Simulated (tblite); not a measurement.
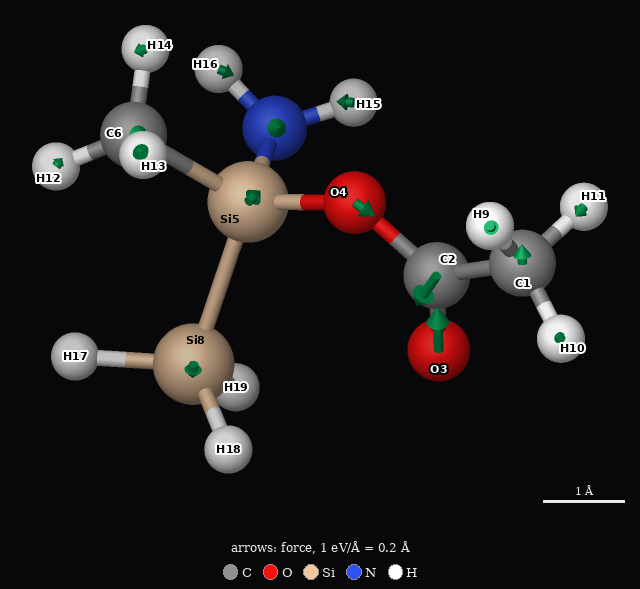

Starting geometry of C3H11NO2Si2 with the computed forces as green arrows. A ball-and-stick model, seen at a tilt.

Theory: tblite, GFN2-xTB geometry optimisation, gas phase. 

### Is this structure relaxed? If not, where do the atoms go?

It isn't relaxed: the largest force vector, on an O atom, is 3.50 eV/Å. The final displacements have little in common with the starting forces (cosine between the two patterns 0.21). The atom that moves furthest after the best rigid fit is an H atom (0.83 Å). By element the largest moves are H 0.83 Å, N 0.44 Å, O 0.29 Å, C 0.21 Å, Si 0.19 Å. Among the contacts that change: Si–Si 2.226 → 2.313 Å, C–O 1.370 → 1.310 Å, N–Si 1.792 → 1.736 Å, C–O 1.254 → 1.209 Å. Bond angles that change, for instance: C–Si–Si 107.8° → 119.6°, O–Si–N 113.1° → 101.6°, N–Si–Si 106.5° → 117.9°. Among other motions, groups turn about C–Si by about 35°. The energy falls by 76.3 kJ/mol in 136 geometry steps. Cost: 1.9 s on 1 thread of Arm Neoverse N1 (shared host).
